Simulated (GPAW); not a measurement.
## 2H-CrOSe monolayer: simulated STM images

Wanted: filled- and empty-state images of 2H-CrOSe monolayer, with its work function.

Method: GPAW, PAW setups; layer in a repeated cell with vacuum, relaxation of atoms and in-plane cell, in the first sound run; inputs show where later runs differ, in GPAW 26.7.0.

### Step 1. The starting structure

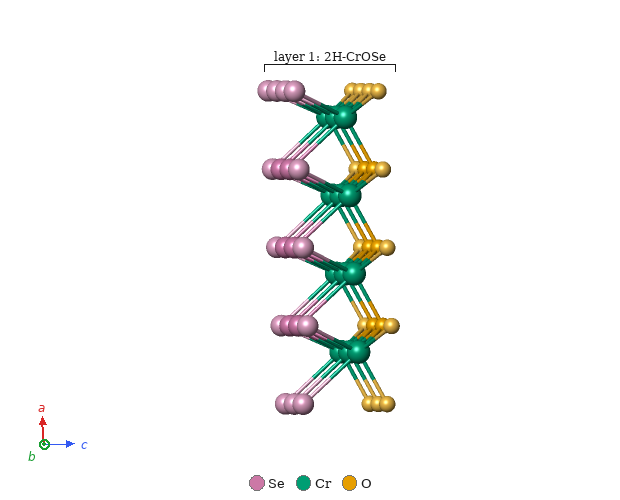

The cell as given, from the side, with the c axis across the page (selenium pink, chromium teal, oxygen orange). 3×2×1 cells are drawn. Some periodic images of atoms are drawn too.

The cell holds 3 atoms: 1 Se, 1 Cr and 1 O. Its edges and angles: a = 2.927 Å, b = 2.927 Å, c = 18.738 Å, α = 90.0°, β = 90.0°, γ = 120.0°. Vacuum lies along c.

### Step 2. Relaxing the atoms

The atoms are relaxed first, since the surface dipole, and with it the work function, follows the positions of the outer layers.

The input, run.py:

```python
import json
import numpy as np
from ase import Atoms
from ase.filters import FrechetCellFilter
from ase.optimize import BFGS
from gpaw import GPAW, PW

slab = Atoms(
    ['Se', 'Cr', 'O'],
    positions=[
        [-0.00000, 1.68978, 8.00000],
        [0.00000, 0.00000, 9.80291],
        [-0.00000, 1.68978, 10.73748]],
    cell=[[2.92678, 0.0, 0.0], [-1.46339, 2.53467, 0.0], [0.0, 0.0, 18.7375]],
    pbc=[True, True, True])

slab.calc = GPAW(mode=PW(600), xc='PBE', kpts={'size': (12, 12, 1), 'gamma': True},
                 occupations={'name': 'fermi-dirac', 'width': 0.05}, nbands='160%',
                 convergence={'density': 1e-05}, maxiter=200,
                 symmetry={'tolerance': 1e-3}, txt='slab.txt')
result = {}
# The in-plane cell is free; stress needs a cell that repeats along all three vectors
path = []
opt = BFGS(FrechetCellFilter(slab, mask=[1, 1, 0, 0, 0, 1]), maxstep=0.2)
opt.attach(lambda: path.append((slab.get_potential_energy(), slab.positions.tolist(), slab.get_forces().tolist())))
result['relaxed'] = bool(opt.run(fmax=0.02, steps=45))
result['path'] = path
result['cell'] = slab.cell.tolist()
print('in-plane lattice', slab.cell.cellpar().round(4)[[0, 1, 5]])
energy = slab.get_potential_energy()
fermi = slab.calc.get_fermi_level()
v = slab.calc.get_electrostatic_potential().mean((0, 1)) - fermi
n = slab.calc.get_pseudo_density().mean((0, 1))
L = slab.cell[2, 2]
z = np.arange(len(v)) * L / len(v)
low, high = slab.positions[:, 2].min(), slab.positions[:, 2].max()
below, above = np.interp([low - 5.8, high + 5.8], z, v)
slopes = [np.interp(x, z, np.gradient(v, z)) for x in (low - 5.8, high + 5.8)]
eps = np.array([[slab.calc.get_eigenvalues(k, s) for k in range(len(slab.calc.get_ibz_k_points()))]
                for s in range(slab.calc.get_number_of_spins())]) - fermi
top, bottom = eps[eps < 0].max(), eps[eps > 0].min()
dipole = slab.get_dipole_moment()[2]
print(f'energy {energy:.4f} eV, Fermi level {fermi:.4f} eV, dipole {dipole:.5f} e A')
print(f'potential 5.8 A off the faces, from the Fermi level: lower {below:.4f} eV, upper {above:.4f} eV')
print(f'slope of the potential there: lower {slopes[0]:.5f}, upper {slopes[1]:.5f} eV/A')
print(f'nearest levels on the mesh: {top:.4f} and {bottom:.4f} eV')
print('magnetic moment', round(slab.get_magnetic_moment(), 3))
result.update(energy=energy, fermi=fermi, dipole=dipole, below=below, above=above, slopes=slopes, edges=[top, bottom],
              z=z.tolist(), v=v.tolist(), n=n.tolist(), positions=slab.positions.tolist(),
              forces=slab.get_forces(apply_constraint=False).tolist(), moments=slab.get_magnetic_moments().tolist())
json.dump(result, open('result.json', 'w'))
```

The run is started by

```console
$ OMP_NUM_THREADS=1 OPENBLAS_NUM_THREADS=1 python run.py
```

The log of the run:

```text
Step          Energy          fmax
BFGS:    0      -20.574972        0.884200
BFGS:    1      -20.590005        0.683417
BFGS:    2      -20.605993        0.242919
BFGS:    3      -20.607767        0.064682
BFGS:    4      -20.607237        0.051613
BFGS:    5      -20.606214        0.018988
in-plane lattice [  2.9214   2.9214 120.    ]
energy -20.6001 eV, Fermi level -1.2900 eV, dipole -0.14665 e A
potential 5.8 A off the faces, from the Fermi level: lower 4.8198 eV, upper 5.6644 eV
slope of the potential there: lower -0.19175, upper -0.19151 eV/A
nearest levels on the mesh: -0.0428 and 0.0394 eV
magnetic moment 0.0
```

It took 75 s on 1 thread of AMD EPYC 9B45 (Zen 5), shared host; peak memory 0.28 GiB.

This run has no spin polarisation, although Cr can carry a moment.

This step gave:

| Item | Value |
| --- | --- |
| dipole along the normal | -0.1467 e·Å |
| levels nearest the Fermi level on the mesh | -0.04279, 0.03942 eV from the Fermi level |

The electrostatic potential energy of an electron (without an applied field's), less the Fermi level, planar mean oscillates, so the rows of the table below give means over windows of 2 Å about each position, cut where the curve ends. Its maxima inside the range that stand out by 2 % of the span (Å: eV): 8.9: -5.18, 10.4: -9.21, 12.4: 6.40. Its minima: 8.1: -28.3, 9.7: -18.1, 10.7: -11.9.

The electrostatic potential energy of an electron (without an applied field's), less the Fermi level, planar mean by z; means over each step:

```
z (Å)  electrostatic potential energy of an electron (without an applied field's), less the Fermi level, planar mean (eV)
    0                                                                                                                5.15
    2                                                                                                                4.86
    4                                                                                                                4.48
    6                                                                                                                3.58
    8                                                                                                               -13.1
   10                                                                                                               -11.8
   12                                                                                                                4.95
   14                                                                                                                6.15
   16                                                                                                                5.77
   18                                                                                                                5.42
```

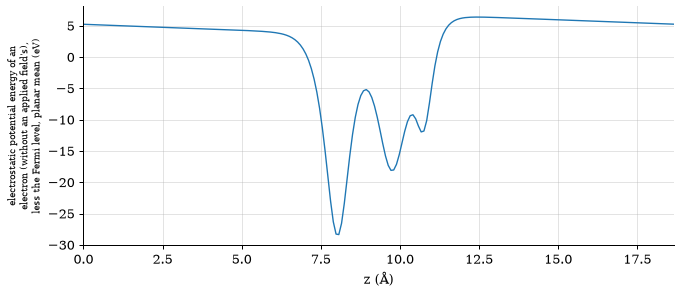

Electrostatic potential energy of an electron (without an applied field's), less the Fermi level, planar mean against z.

The pseudo valence density, planar mean oscillates, so the rows of the table below give means over windows of 2 Å about each position, cut where the curve ends. Its maxima inside the range that stand out by 2 % of the span (Å: e/Å³): 7.6: 0.483, 8.5: 0.547, 9.9: 0.650, 10.8: 1.01. Its minima: 8.0: 0.255, 9.0: 0.402, 10.1: 0.613.

Pseudo valence density, planar mean against z; means over each step:

```
z (Å)  pseudo valence density, planar mean (e/Å³)
    4                                      5.8e-5
    6                                      0.0275
    8                                       0.394
   10                                       0.670
   12                                       0.126
   14                                      7.6e-5
```

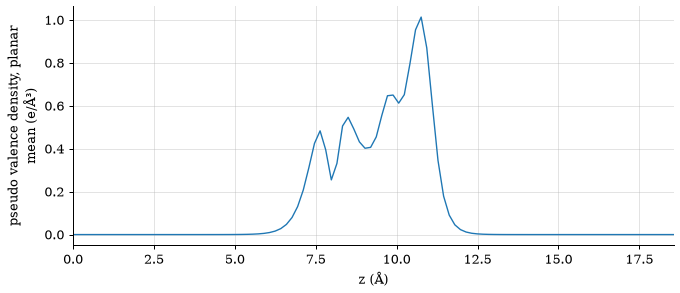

Pseudo valence density, planar mean, plotted against z.

The relaxation lowered the energy of the cell by 0.0343 eV (energies extrapolated to zero smearing; the optimiser's log prints free energies). The largest force left on a free atom is 0.019 eV/Å.

### Step 3. Plane waves, PBE

With the geometry fixed, the planar mean of the potential gives the vacuum level on each side.

This step: GPAW, PAW setups; slab in vacuum (GPAW 26.7.0).

The input, run.py:

```python
import json
import numpy as np
from ase import Atoms
from ase.dft.stm import STM
from gpaw import GPAW, PW

slab = Atoms(
    ['Se', 'Cr', 'O'],
    positions=[
        [0.00000, 1.68667, 8.00000],
        [-0.00000, 0.00000, 9.72979],
        [0.00000, 1.68667, 10.73150]],
    cell=[[2.9214, -0.0, 0.0], [-1.4607, 2.53001, 0.0], [0.0, 0.0, 18.7315]],
    pbc=[True, True, False])

slab.calc = GPAW(mode=PW(500), xc='PBE', kpts={'size': (12, 12, 1), 'gamma': True},
                 occupations={'name': 'fermi-dirac', 'width': 0.05}, nbands='160%',
                 convergence={'density': 1e-05}, maxiter=200,
                 poissonsolver={'dipolelayer': 'xy'},
                 symmetry={'tolerance': 1e-3}, txt='slab.txt')
result = {}
energy = slab.get_potential_energy()
fermi = slab.calc.get_fermi_level()
v = slab.calc.get_electrostatic_potential().mean((0, 1)) - fermi
n = slab.calc.get_pseudo_density().mean((0, 1))
L = slab.cell[2, 2]
z = np.arange(len(v)) * L / len(v)
low, high = slab.positions[:, 2].min(), slab.positions[:, 2].max()
below, above = np.interp([low - 5.8, high + 5.8], z, v)
slopes = [np.interp(x, z, np.gradient(v, z)) for x in (low - 5.8, high + 5.8)]
eps = np.array([[slab.calc.get_eigenvalues(k, s) for k in range(len(slab.calc.get_ibz_k_points()))]
                for s in range(slab.calc.get_number_of_spins())]) - fermi
top, bottom = eps[eps < 0].max(), eps[eps > 0].min()
dipole = slab.get_dipole_moment()[2]
print(f'energy {energy:.4f} eV, Fermi level {fermi:.4f} eV, dipole {dipole:.5f} e A')
print(f'potential 5.8 A off the faces, from the Fermi level: lower {below:.4f} eV, upper {above:.4f} eV')
print(f'slope of the potential there: lower {slopes[0]:.5f}, upper {slopes[1]:.5f} eV/A')
print(f'nearest levels on the mesh: {top:.4f} and {bottom:.4f} eV')
print('magnetic moment', round(slab.get_magnetic_moment(), 3))
result.update(energy=energy, fermi=fermi, dipole=dipole, below=below, above=above, slopes=slopes, edges=[top, bottom],
              z=z.tolist(), v=v.tolist(), n=n.tolist(), positions=slab.positions.tolist(),
              forces=slab.get_forces(apply_constraint=False).tolist(), moments=slab.get_magnetic_moments().tolist())

# Images need the states of the whole zone, up to time reversal
slab.calc = slab.calc.fixed_density(symmetry={'point_group': False}, txt='states.txt', nbands='250%',
                                    convergence={'bands': 'CBM+1.3'})
stm = STM(slab)
result['stm'] = []
for bias in [-1.0, 1.0]:
    height = high + 4.0
    current = stm.get_averaged_current(bias, height)
    x, y, h = stm.scan(bias, current)
    i, f = divmod(height / L * stm.ldos.shape[2], 1)
    I = abs((1 - f) * stm.ldos[:, :, int(i)] + f * stm.ldos[:, :, int(i) + 1])
    print(f'bias {bias} V: mean current at 4.0 A {current:.4e}, corrugation {np.ptp(h):.4f} A')
    result['stm'].append(dict(bias=bias, current=current, h=(h - high).tolist(), I=I.tolist()))
json.dump(result, open('result.json', 'w'))
```

The log of the run:

```text
energy -20.2440 eV, Fermi level -1.3299 eV, dipole -0.11095 e A
potential 5.8 A off the faces, from the Fermi level: lower 3.9398 eV, upper 6.6607 eV
slope of the potential there: lower 0.00048, upper -0.00012 eV/A
nearest levels on the mesh: -0.0445 and 0.0373 eV
magnetic moment 0.0
bias -1.0 V: mean current at 4.0 A 2.6113e-07, corrugation 0.3399 A
bias 1.0 V: mean current at 4.0 A 3.5161e-07, corrugation 0.1642 A
```

Wall time 37 s (1 thread); peak memory 0.38 GiB.

Numbers from this step:

- dipole along the normal: -0.1109 e·Å
- levels nearest the Fermi level on the mesh: -0.04455, 0.03733 eV from the Fermi level
- upper work function: 6.661 eV
- lower work function: 3.940 eV
- corrugation -1: 0.3399 Å
- corrugation 1: 0.1642 Å

Table of electrostatic potential energy of an electron (without an applied field's), less the Fermi level, planar mean by z:

```
z (Å)  electrostatic potential energy of an electron (without an applied field's), less the Fermi level, planar mean (eV)
    0                                                                                                                5.30
    2                                                                                                                3.94
    4                                                                                                                3.94
    6                                                                                                                3.77
    8                                                                                                               -28.3
   10                                                                                                               -14.5
   12                                                                                                                6.42
   14                                                                                                                6.66
   16                                                                                                                6.66
   18                                                                                                                6.66
```

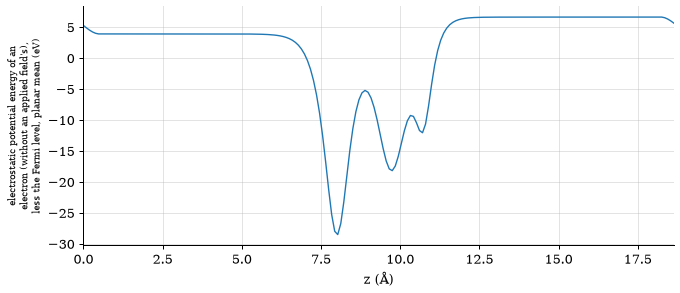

Electrostatic potential energy of an electron (without an applied field's), less the Fermi level, planar mean, plotted against z.

The pseudo valence density, planar mean oscillates, so the rows of the table below give means over windows of 1 Å about each position, cut where the curve ends. Its maxima inside the range that stand out by 2 % of the span (Å: e/Å³): 7.6: 0.479, 8.4: 0.549, 9.7: 0.659, 10.7: 1.01. Its minima: 8.0: 0.256, 9.0: 0.403, 10.1: 0.618.

Table of pseudo valence density, planar mean by z; means over each step:

```
z (Å)  pseudo valence density, planar mean (e/Å³)
    4                                      3.1e-5
    5                                      6.2e-4
    6                                      0.0126
    7                                       0.201
    8                                       0.409
    9                                       0.456
   10                                       0.669
   11                                       0.651
   12                                      0.0356
   13                                      8.0e-4
   14                                      2.3e-5
```

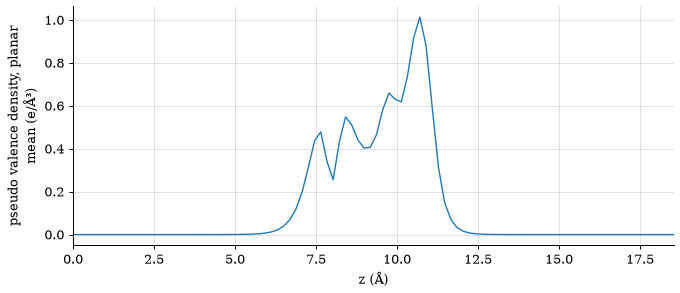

Pseudo valence density, planar mean, plotted against z.

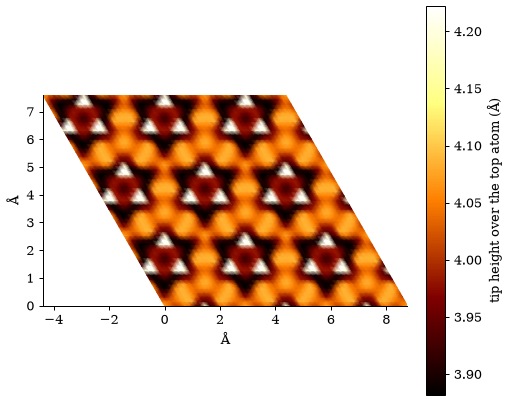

Tip height over the top atom over a1 and a2. Sample bias -1 V, constant current at the mean current 4.0 Å over the top atom. The cell is repeated, with its origin at the lower left corner.

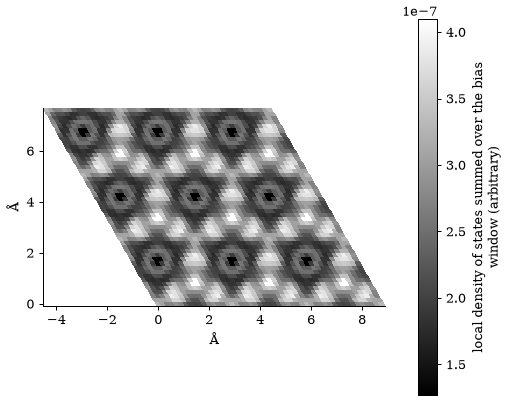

Local density of states summed over the bias window over a1 and a2. Sample bias -1 V, constant height 4.0 Å over the top atom. The cell is repeated, with its origin at the lower left corner.

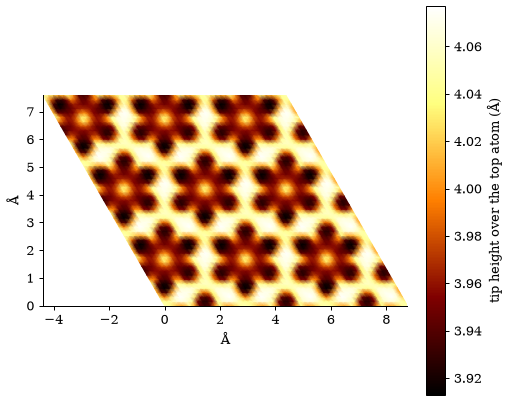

Tip height over the top atom over a1 and a2. Sample bias 1 V, constant current at the mean current 4.0 Å over the top atom. The cell is repeated, with its origin at the lower left corner.

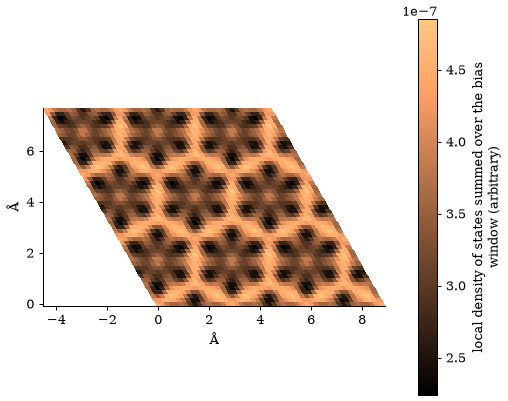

Local density of states summed over the bias window over a1 and a2. Sample bias 1 V, constant height 4.0 Å over the top atom. The cell is repeated, with its origin at the lower left corner.

The potential is flat to 4.8e-4 eV/Å where it is read, so the vacuum is wide enough.

### Step 4. Results

```yaml
work_function_upper_and_lower_face: 6.661 and 3.940 eV
dipole_along_the_normal: -0.111 e Å
corrugation_at_minus_1_v: 0.340 Å as printed, 0.093 Å or less without short-wave noise
corrugation_at_1_v: 0.164 Å as printed, 0.099 Å or less without short-wave noise
```

At -1 V and 1 V GPAW's map carries short-wave noise, which can't be real at this height: without waves under 1.5 Å it spans 0.093 Å against 0.34 Å printed and 0.099 Å against 0.16 Å printed. The reading below uses the filtered value, which may still be too high. The tip height varies by 0.093 to 0.099 Å over the cell, much the same at every bias tried. Negative sample bias images filled states, positive bias empty ones. The two faces differ by 2.7 eV, the step that the slab's dipole makes (e p/(ε0 A) gives 2.7 eV), so the dipole layer is needed. The images are of Tersoff-Hamann type: an s-wave tip, no tip-sample forces, heights closer than in a microscope. The relaxation of atoms and cell ran in a fully periodic cell without the dipole layer, so the atoms of this polar layer felt a small spurious field. The runs had no spin polarisation, so a magnetic state, which thin layers of d-metal atoms can have, wasn't tested. The layer's cell and atoms come from the relaxation; spin-orbit coupling and temperature are left out.

[Logs are printed without paths, hosts, clocks, repeated set-up lines and the standing remarks that a program may print on its own settings, such as how far it seeks lower states.]

[Hosts, paths, dates, database ids (printed as entryN), source tags and the programs' standing remarks are cut or masked in the printed files.]
